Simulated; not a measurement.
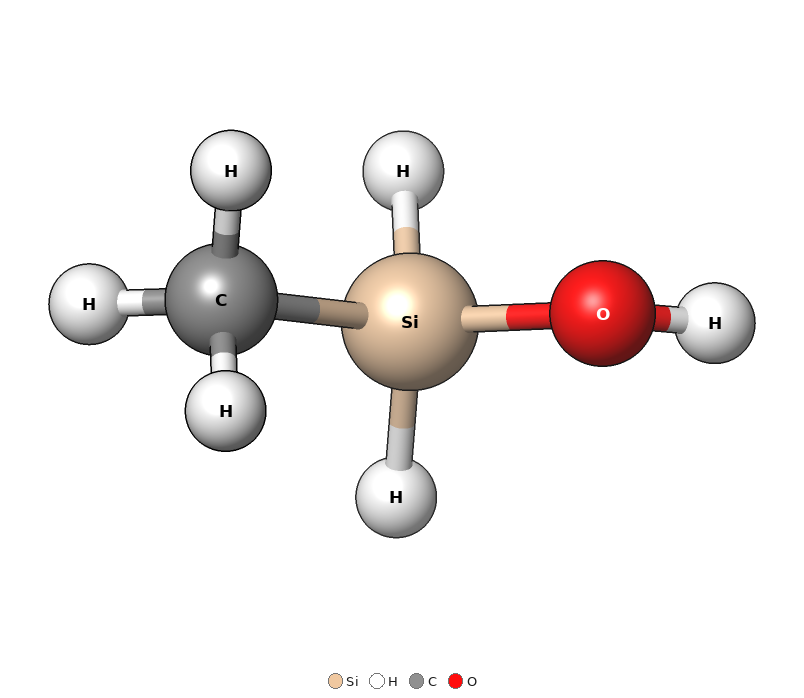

Simulated data, not a measurement (program: the program).

Rendered structure (ball-and-stick style).

Which formula does it have?

CH₆OSi, 9 atoms: 1 carbon, 6 hydrogen, 1 oxygen and 1 silicon.

How many atoms are distinct by symmetry?

7: 1 Si, 2 H, 1 C, 1 O, 2 H, 1 H, 1 H.

The PBE0-D4/def2-TZVP relaxation behind this (9 atoms in its input) needed 12 s of wall time on 4 threads of Arm Neoverse V1. The host was shared, and the program was a development build.
